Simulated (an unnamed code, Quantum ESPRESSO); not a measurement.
## HfO2 (Fm-3m): third-order response

Wanted: vibrational spectra of HfO2 (Fm-3m) from linear and non-linear response.

Method: DFT LDA, scalar-relativistic, plane waves, PseudoDojo norm-conserving pseudopotentials, in Quantum ESPRESSO 8.0 development, patched.

## (1) The structure

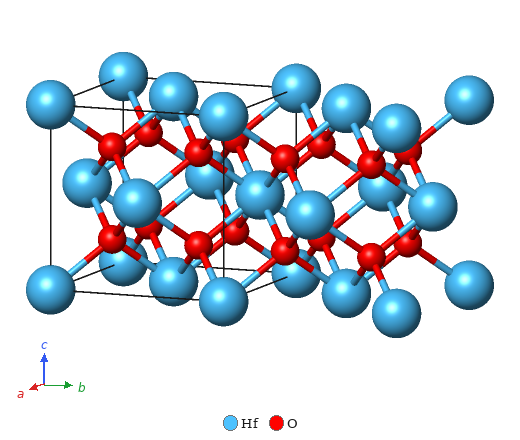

The cell as given, slightly off an axis (hafnium blue, oxygen red). 1×2×1 cells are drawn. This picture shows the conventional cell, with its axes. Some periodic images of atoms are drawn too.

As a file:

```cif
data_structure
_symmetry_space_group_name_H-M 'P 1'
_symmetry_Int_Tables_number 1
_cell_length_a 3.6169
_cell_length_b 3.6169
_cell_length_c 3.6169
_cell_angle_alpha 60.000
_cell_angle_beta 60.000
_cell_angle_gamma 60.000
_cell_volume 33.46
loop_
_atom_site_label
_atom_site_type_symbol
_atom_site_fract_x
_atom_site_fract_y
_atom_site_fract_z
_atom_site_occupancy
Hf1 Hf 0.00000 0.00000 0.00000 1
O2 O 0.75000 0.75000 0.75000 1
O3 O 0.25000 0.25000 0.25000 1
```

## (2) A first look

A cheap run with smearing and empty bands tells whether the crystal has a gap, which decides between fixed occupations and smearing later on.

File probe.in:

```
&CONTROL
  calculation = 'scf'
  prefix      = 'x'
  outdir      = './tmp'
  pseudo_dir  = './pseudo'
  tprnfor     = .true.
  tstress     = .true.
  verbosity   = 'high'
/
&SYSTEM
  ibrav       = 2
  celldm(1)   = 9.66594913
  nat         = 3
  ntyp        = 2
  ecutwfc     = 84.0
  occupations = 'smearing'
  smearing    = 'gaussian'
  degauss     = 0.01
/
&ELECTRONS
  conv_thr         = 1.0d-07
  mixing_beta      = 0.7
  electron_maxstep = 100
/
ATOMIC_SPECIES
 Hf    178.4900  Hf.upf
 O      15.9990  O.upf
ATOMIC_POSITIONS crystal
 Hf     0.000000000   0.000000000   0.000000000
 O      0.750000000   0.750000000   0.750000000
 O      0.250000000   0.250000000   0.250000000
K_POINTS automatic
 6 6 6 0 0 0
```

Started as:

```bash
$ OMP_NUM_THREADS=1 mpirun -n 2 pw.x -nk 2 -in probe.in > probe.out
```

The log of the run:

```text
[banners, grids, parts of the stress and lines that vanish by symmetry left out]
Program PWSCF v.8.0dev
     bravais-lattice index     =            2
     lattice parameter (alat)  =       9.6659  a.u.
[...]
kinetic-energy cutoff     =      84.0000  Ry
     charge density cutoff     =     336.0000  Ry
     scf convergence threshold =      1.0E-07
[...]
Exchange-correlation= SLA-PW-NOGX-NOGC
                           (   1   4   0   0   0   0   0)
[...]
48 Sym. Ops., with inversion, found
[...]
(     0          1          0      )
                  (     0          0          1      )
[...]
(  0.0000000  1.0000000  0.0000000 )
                  (  0.0000000  0.0000000  1.0000000 )
[...]
(     1          0         -1      )
                  (     0          0         -1      )
[...]
(     0          1         -1      )
                  (     0          1          0      )
[...]
( -1.0000000  0.0000000  0.0000000 )
                  (  0.0000000  1.0000000  0.0000000 )
[...]
number of k points=    16  Gaussian smearing, width (Ry)=  0.0100
[...]
End of self-consistent calculation
[...]
the Fermi energy is    13.6937 ev
!    total energy              =    -179.40501255 Ry
[...]
convergence has been achieved in  11 iterations
[...]
atom    1 type  1   force =     0.00000000    0.00000000   -0.00000000
     atom    2 type  2   force =     0.00000000    0.00000000    0.00000000
     atom    3 type  2   force =    -0.00000000   -0.00000000   -0.00000000
[...]
Total force =     0.000000     Total SCF correction =     0.000000
[...]
total   stress  (Ry/bohr**3)                   (kbar)     P=     -220.75
[...]
XML data file, charge density, pseudopotentials, collected wavefunctions

   JOB DONE.
```

Elapsed: 6.4 s, on 2 MPI ranks of Intel Xeon Platinum 8559C (Emerald Rapids), shared host.

Numbers from this step:

```
volume per atom   : 11.15 Å³
pressure          : -22.07 GPa
gap on the k-mesh : 3.560 eV
```

A gap of 3.6 eV opens on this mesh, so the crystal is taken as an insulator; the start stands at -22 GPa.

## (3) Relaxing the cell and atoms

The relaxation runs at a cutoff a fifth above that of the response, since stress converges more slowly with the basis than frequencies do. Forces and stress are brought to rest with tight thresholds.

File relax.in:

```
&CONTROL
  calculation   = 'vc-relax'
  prefix        = 'x'
  outdir        = './tmp'
  pseudo_dir    = './pseudo'
  tprnfor       = .true.
  tstress       = .true.
  forc_conv_thr = 2.0d-05
  etot_conv_thr = 1.0d-07
  nstep         = 40
/
&SYSTEM
  ibrav       = 2
  celldm(1)   = 9.66594913
  nat         = 3
  ntyp        = 2
  ecutwfc     = 101
  occupations = 'fixed'
  nbnd        = 14
/
&ELECTRONS
  conv_thr         = 1.0d-11
  mixing_beta      = 0.7
  electron_maxstep = 100
/
&IONS
/
&CELL
  press_conv_thr = 0.2
/
ATOMIC_SPECIES
 Hf    178.4900  Hf.upf
 O      15.9990  O.upf
ATOMIC_POSITIONS crystal
 Hf     0.000000000   0.000000000   0.000000000
 O      0.750000000   0.750000000   0.750000000
 O      0.250000000   0.250000000   0.250000000
K_POINTS automatic
 6 6 6 0 0 0
```

Started as:

```bash
$ OMP_NUM_THREADS=1 mpirun -n 2 pw.x -nk 2 -in relax.in > relax.out
```

The log of the run:

```text
[banners, grids, parts of the stress and lines that vanish by symmetry left out]
[banner, memory and clock lines left out]
Program PWSCF v.8.0dev

[...]
kinetic-energy cutoff     =     101.0000  Ry
     charge density cutoff     =     404.0000  Ry
     scf convergence threshold =      1.0E-11
[...]
energy convergence thresh.=      1.0E-07
     force convergence thresh. =      2.0E-05
     press convergence thresh. =      2.0E-01
     Exchange-correlation= SLA-PW-NOGX-NOGC
                           (   1   4   0   0   0   0   0)
[...]
48 Sym. Ops., with inversion, found
[...]
number of k points=    16
[...]
End of self-consistent calculation
[...]
highest occupied, lowest unoccupied level (ev):    11.5133   15.0736
!    total energy              =    -179.40506519 Ry
[...]
convergence has been achieved in  30 iterations
[...]
atom    1 type  1   force =     0.00000000    0.00000000   -0.00000000
     atom    2 type  2   force =    -0.00000000    0.00000000   -0.00000000
     atom    3 type  2   force =     0.00000000   -0.00000000    0.00000000
     Total force =     0.000000     Total SCF correction =     0.000000
[...]
total   stress  (Ry/bohr**3)                   (kbar)     P=     -220.20
[...]
number of bfgs steps    =   0
[...]
CELL_PARAMETERS (alat=  9.66594913)
[...]
ATOMIC_POSITIONS (crystal)
Hf              -0.0000000000       -0.0000000000        0.0000000000
O                0.7500000000        0.7500000000        0.7500000000
O                0.2500000000        0.2500000000        0.2500000000
[...]
New effective cutoffs (rho, wfc):  435.51  108.98
[...]
End of self-consistent calculation
[...]
highest occupied, lowest unoccupied level (ev):    13.4638   17.3205
!    total energy              =    -179.41991345 Ry
[...]
convergence has been achieved in  10 iterations
[...]
atom    1 type  1   force =     0.00000000    0.00000000    0.00000000
     atom    2 type  2   force =     0.00000000    0.00000000    0.00000000
     atom    3 type  2   force =     0.00000000    0.00000000    0.00000000
     Total force =     0.000000     Total SCF correction =     0.000000
[...]
total   stress  (Ry/bohr**3)                   (kbar)     P=       71.20
[...]
number of bfgs steps    =   1
[...]
CELL_PARAMETERS (alat=  9.66594913)
[...]
ATOMIC_POSITIONS (crystal)
Hf              -0.0000000000        0.0000000000        0.0000000000
[...]
New effective cutoffs (rho, wfc):  427.81  107.05
[...]
End of self-consistent calculation
[...]
highest occupied, lowest unoccupied level (ev):    12.9893   16.7771
!    total energy              =    -179.42100480 Ry
[...]
convergence has been achieved in  10 iterations
[...]
atom    1 type  1   force =     0.00000000    0.00000000    0.00000000
     atom    2 type  2   force =     0.00000000    0.00000000    0.00000000
     atom    3 type  2   force =     0.00000000    0.00000000   -0.00000000
     Total force =     0.000000     Total SCF correction =     0.000000
[...]
total   stress  (Ry/bohr**3)                   (kbar)     P=      -10.52
[...]
number of bfgs steps    =   2
[...]
CELL_PARAMETERS (alat=  9.66594913)
[...]
ATOMIC_POSITIONS (crystal)
[...]
New effective cutoffs (rho, wfc):  428.81  107.30
[...]
End of self-consistent calculation
[...]
highest occupied, lowest unoccupied level (ev):    13.0505   16.8473
!    total energy              =    -179.42103159 Ry
[...]
convergence has been achieved in   8 iterations
[...]
atom    1 type  1   force =     0.00000000    0.00000000    0.00000000
     atom    2 type  2   force =     0.00000000    0.00000000   -0.00000000
     atom    3 type  2   force =    -0.00000000   -0.00000000    0.00000000
     Total force =     0.000000     Total SCF correction =     0.000000
[...]
total   stress  (Ry/bohr**3)                   (kbar)     P=       -0.39
[...]
number of bfgs steps    =   3
[...]
CELL_PARAMETERS (alat=  9.66594913)
[...]
ATOMIC_POSITIONS (crystal)
[...]
New effective cutoffs (rho, wfc):  428.85  107.31
[...]
End of self-consistent calculation
[...]
highest occupied, lowest unoccupied level (ev):    13.0529   16.8500
!    total energy              =    -179.42103162 Ry
[...]
convergence has been achieved in   6 iterations
[...]
atom    1 type  1   force =     0.00000000    0.00000000    0.00000000
     atom    2 type  2   force =    -0.00000000    0.00000000   -0.00000000
     atom    3 type  2   force =    -0.00000000    0.00000000    0.00000000
     Total force =     0.000000     Total SCF correction =     0.000000
[...]
total   stress  (Ry/bohr**3)                   (kbar)     P=        0.00
[...]
bfgs converged in   5 scf cycles and   4 bfgs steps
[...]
End of BFGS Geometry Optimization
     Final enthalpy           =    -179.4210316230 Ry
     File ./tmp/x.bfgs deleted, as requested
[...]
CELL_PARAMETERS (alat=  9.66594913)
[...]
ATOMIC_POSITIONS (crystal)
[...]
O                0.7500000000        0.7500000000        0.7500000000
O                0.2500000000        0.2500000000        0.2500000000
[...]
Final scf calculation at the relaxed structure.
[...]
kinetic-energy cutoff     =     101.0000  Ry
     charge density cutoff     =     404.0000  Ry
     scf convergence threshold =      1.0E-13
[...]
press convergence thresh. =      2.0E-01
     Exchange-correlation= SLA-PW-NOGX-NOGC
                           (   1   4   0   0   0   0   0)
[...]
48 Sym. Ops., with inversion, found
[...]
number of k points=    16
[...]
End of self-consistent calculation
[...]
highest occupied, lowest unoccupied level (ev):    13.0529   16.8500
!    total energy              =    -179.42102436 Ry
[...]
convergence has been achieved in  26 iterations
[...]
atom    1 type  1   force =     0.00000000    0.00000000    0.00000000
     atom    2 type  2   force =     0.00000000   -0.00000000    0.00000000
     atom    3 type  2   force =    -0.00000000    0.00000000   -0.00000000
     Total force =     0.000000     Total SCF correction =     0.000000
[...]
total   stress  (Ry/bohr**3)                   (kbar)     P=       -0.03
[...]
XML data file, charge density, pseudopotentials, collected wavefunctions
```

Run time: 58 s. Hardware: 2 MPI ranks; 1.9 min of CPU time.

The steps of the relaxation:

```tsv
step	energy less that of the first step (eV)	largest force (eV/Å)	pressure (GPa)	volume (Å³)
1	0.0000	0.0000	-22.02	33.46
2	-0.2020	0.0000	7.12	29.84
3	-0.2169	0.0000	-1.05	30.65
4	-0.2172	0.0000	-0.04	30.54
5	-0.2172	0.0000	0.00	30.54
6	-0.2171	0.0000	0.00	30.54
```

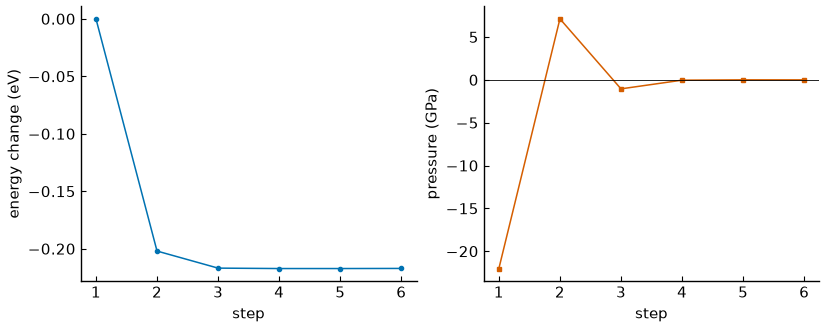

Energy and pressure along the relaxation.

```tsv
conventional cell, symmetrised	before	after	change
a (Å)	5.115	4.962	-3.0 %
b (Å)	5.115	4.962	-3.0 %
c (Å)	5.115	4.962	-3.0 %
volume (Å³/atom)	11.15	10.18	-8.7 %
```

The relaxed structure:

```xyz
3
Lattice="-2.4809 0.0000 2.4809 0.0000 2.4809 2.4809 -2.4809 2.4809 0.0000" Properties=species:S:1:pos:R:3 pbc="T T T"
Hf    0.0000    0.0000    0.0000
O    -3.7213    3.7213    3.7213
O    -1.2404    1.2404    1.2404
```

The last row of the table of steps is pw.x's closing run on a basis chosen anew for the final cell, so its energy can jump.

Numbers from this step:

| Property | Result |
| --- | --- |
| volume per atom | 10.18 Å³ |
| pressure | -0.003000 GPa |
| gap on the k-mesh | 3.797 eV |

The volume changes by -8.7 % from the cell with which this run began.

## (4) Self-consistent run for the response

Perturbation theory inherits every error of the wavefunctions, so the threshold is set near the limit of the arithmetic. With a gap, occupations are fixed, which also allows the response to an electric field.

File scf.in:

```
&CONTROL
  calculation = 'scf'
  prefix      = 'x'
  outdir      = './tmp'
  pseudo_dir  = './pseudo'
  tprnfor     = .true.
  tstress     = .true.
/
&SYSTEM
  ibrav       = 2
  celldm(1)   = 9.37629218
  nat         = 3
  ntyp        = 2
  ecutwfc     = 84.0
  occupations = 'fixed'
  nbnd        = 14
/
&ELECTRONS
  conv_thr         = 1.0d-12
  mixing_beta      = 0.7
  electron_maxstep = 100
/
ATOMIC_SPECIES
 Hf    178.4900  Hf.upf
 O      15.9990  O.upf
ATOMIC_POSITIONS crystal
 Hf     0.000000000   0.000000000   0.000000000
 O      0.750000000   0.750000000   0.750000000
 O      0.250000000   0.250000000   0.250000000
K_POINTS automatic
 8 8 8 0 0 0
```

Started as:

```bash
$ OMP_NUM_THREADS=1 mpirun -n 2 pw.x -nk 2 -in scf.in > scf.out
```

The log of the run:

```text
[banners, grids, parts of the stress and lines that vanish by symmetry left out]
[banner, memory and clock lines left out]
Program PWSCF v.8.0dev

[...]
kinetic-energy cutoff     =      84.0000  Ry
     charge density cutoff     =     336.0000  Ry
     scf convergence threshold =      1.0E-12
[...]
Exchange-correlation= SLA-PW-NOGX-NOGC
                           (   1   4   0   0   0   0   0)
[...]
48 Sym. Ops., with inversion, found
[...]
number of k points=    29
[...]
End of self-consistent calculation
[...]
highest occupied, lowest unoccupied level (ev):    13.0528   16.8500
!    total energy              =    -179.42097180 Ry
[...]
convergence has been achieved in  18 iterations
[...]
atom    1 type  1   force =     0.00000000    0.00000000    0.00000000
     atom    2 type  2   force =    -0.00000000    0.00000000   -0.00000000
     atom    3 type  2   force =     0.00000000   -0.00000000    0.00000000
     Total force =     0.000000     Total SCF correction =     0.000000
[...]
total   stress  (Ry/bohr**3)                   (kbar)     P=       -0.44
[...]
XML data file, charge density, pseudopotentials, collected wavefunctions
```

Elapsed: 17 s, on 2 MPI ranks; 33 s of CPU time.

Numbers from this step:

```yaml
pressure: -0.04400 GPa
```

The cell stands at -0.044 GPa, close enough for phonons.

[end of part 1 of 3]

[Host names and launcher messages were left out of these logs when they were recorded.]

[Logs are printed without paths, hosts, clocks, repeated set-up lines and the standing remarks that a program may print on its own settings, such as how far it seeks lower states.]

[Hosts, paths, dates, database ids (printed as entryN), source tags and the programs' standing remarks are cut or masked in the printed files.]
